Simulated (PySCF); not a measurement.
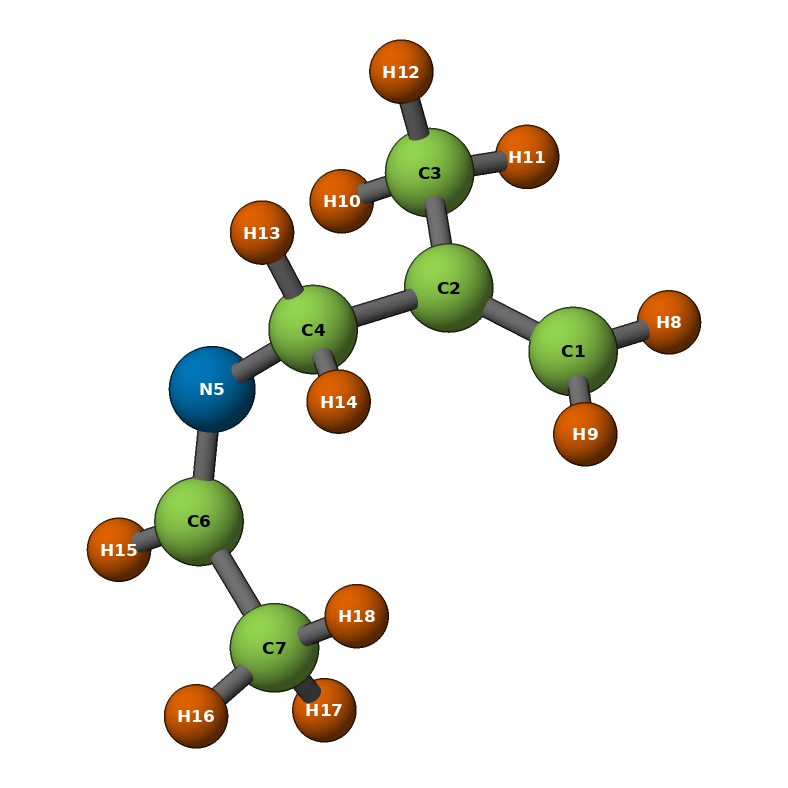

Geometry: an end point of a reaction path computed with GFN2-xTB. Method: GIAO PBE0/pcSseg-1 NMR shielding, non-relativistic, gas phase (PySCF 2.14.0). Principal shieldings σ11 ≤ σ22 ≤ σ33, span Ω = σ33 − σ11, skew κ = 3(σiso − σ22)/Ω.

Which C atom has the most anisotropic shielding?

C2, with a span of 251 ppm.

Give the shielding tensors of the C atoms.

```
atom    σ11    σ22    σ33   σiso      Ω      κ
  C1  −27.5   96.9  143.3   70.9  170.8  −0.46
  C2  −92.3   25.2  158.5   30.5  250.8   0.06
  C3  145.6  156.1  186.4  162.7   40.8   0.49
  C4  107.2  129.8  140.8  126.0   33.6  −0.34
  C6  −86.4   28.6  121.7   21.3  208.1  −0.11
  C7  143.0  180.5  185.6  169.7   42.6  −0.76
```

Shieldings and span in ppm.

Timing: the PBE0/pcSseg-1 NMR shielding run behind this (18 atoms in its input) took 20 s of wall time on one thread of Intel Xeon Platinum 8375C, with a peak memory of 0.86 GiB. The host was shared, so the time is rough.
